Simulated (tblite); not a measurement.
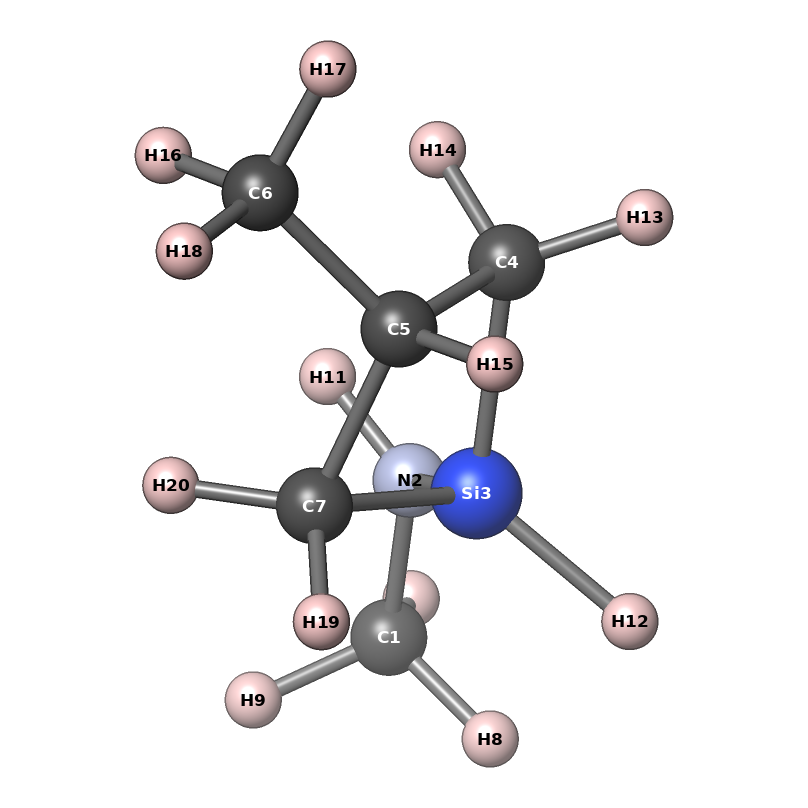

N2 lies behind Si3. The molecule seen a little off the Si3–N2 bond, Si3 in front. Atoms fade into the background with distance from the viewer. The computed structure is the end point of a GFN2-xTB optimisation. A GFN2-xTB frequency run at this geometry shows a minimum.

### What is the torsion angle C4–Si3–N2–C1? The sign is positive where the front bond must turn clockwise to cover the back bond.

176°, antiperiplanar (anti).

The GFN2-xTB harmonic vibrations run behind this (20 atoms in its input) needed 2.4 s of wall time on one thread of Intel Xeon at 2.5 GHz, with a peak memory of 0.18 GiB. The host was shared with other jobs.
